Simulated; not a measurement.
# Electron bands of PtS₂ by PBEsol and HSE06

A single layer of PtS₂ with a hexagonal cell, 2.4 Å from its lowest to its highest nuclei; a = 3.538 Å in the plane. The same cell and path were run with PBEsol and HSE06. Each set has its zero at its own valence-band top.

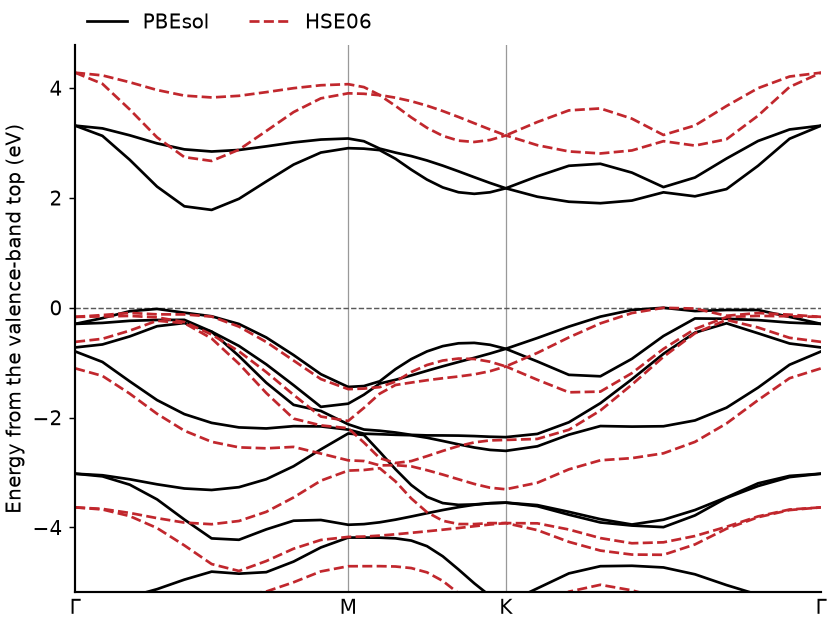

| functional | gap on the path (eV) | smallest vertical gap (eV) | valence top | conduction bottom |
| --- | --- | --- | --- | --- |
| PBEsol | 1.78 | 1.94 | between Γ and K (about 50 % of the way from Γ) | between Γ and M (about 50 % of the way from Γ) |
| HSE06 | 2.67 | 2.83 | between Γ and K (about 50 % of the way from Γ) | between Γ and M (about 50 % of the way from Γ) |

HSE06 gives the widest gap on this path, 2.67 eV, and PBEsol the narrowest, 1.78 eV: 0.89 eV apart. Both band edges stay at the same points. Spin–orbit coupling is left out.

Values given without a source come from calculations.

Run times and hardware (SCF and bands, PtS2, 3 atoms, cutoff 420 eV), all on 12 threads of Intel Xeon 6975P-C (Granite Rapids), shared host:

| level | k-mesh | wall time |
| --- | --- | --- |
| PBEsol | 12×12×1 | 15 s |
| HSE06 | 6×6×1 | 67 s |
